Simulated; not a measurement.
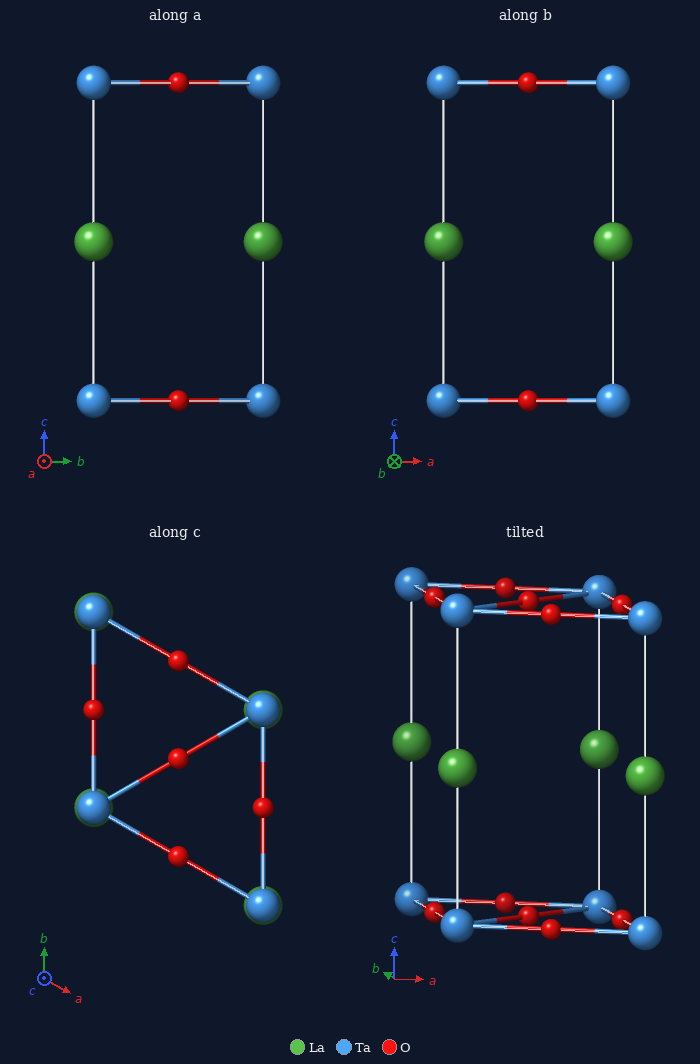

A ball-and-stick rendering, viewed along the a axis, along the b axis, along the c axis and slightly off an axis. The wireframe shows the conventional unit cell.

Lattice parameters: a = 4.176 Å, b = 4.176 Å, c = 6.787 Å, α = 90.00°, β = 90.00°, γ = 120.00°. Put a along x and b in the xy plane.

**From the views, write a POSCAR file.**

```
La Ta O
1.0
     4.176    0.000    0.000
    -2.088    3.616    0.000
     0.000    0.000    6.787
La Ta O
1 1 3
Direct
  0.0000 0.0000 0.5000
  0.0000 0.0000 0.0000
  0.5000 0.0000 0.0000
  0.0000 0.5000 0.0000
  0.5000 0.5000 0.0000
```

The cell started as a random cell made by a generator, so it need not be a real form of the compound. Earlier steps of the study may have refined or changed the cell and positions. An electronic-structure calculation with the program was run on it.

The PBE single point behind this (5 atoms in its input) took 21 s of wall time on one thread of Arm Neoverse V2, with a peak memory of 0.43 GiB. The host was shared, so the time is rough. The program was a development build.
